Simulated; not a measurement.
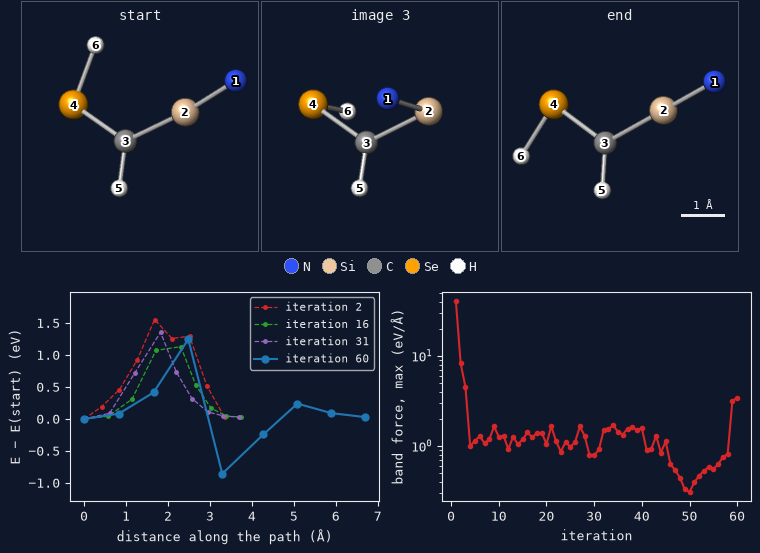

A nudged-elastic-band calculation for CH2NSeSi (charge +1). Images are numbered from 0 (start) to 8 (end). The plot follows the band through its iterations. The picture is a ball-and-stick view, seen from a free direction.

All numbers below come from an electronic-structure code, RKS LDA/def2-SVP. Settings: 7 movable images; climbing image; force threshold 0.03 eV/Å; iteration limit 60; starting path through a guess of the saddle point.

### How did the profile develop, and is the result final?

The result isn't final. The band hadn't converged when the run stopped after 60 iterations. The largest component of the band force went from 40 to 3.4 eV/Å. The barrier read from it is provisional, though the highest image hardly moved in the last two iterations. The first iteration put the highest image at 7.92 eV. Relative to the start the highest point is image 3 at +1.25 eV and the end lies at +0.03 eV, but the profile dips to −0.86 eV at image 4 on the way, so there may be more than one step; on an unconverged band the side maxima are provisional.

The run took 8.5 min on 1 thread of AMD EPYC 7R13 Processor (Zen 3) (shared host), peak memory 0.18 GiB.
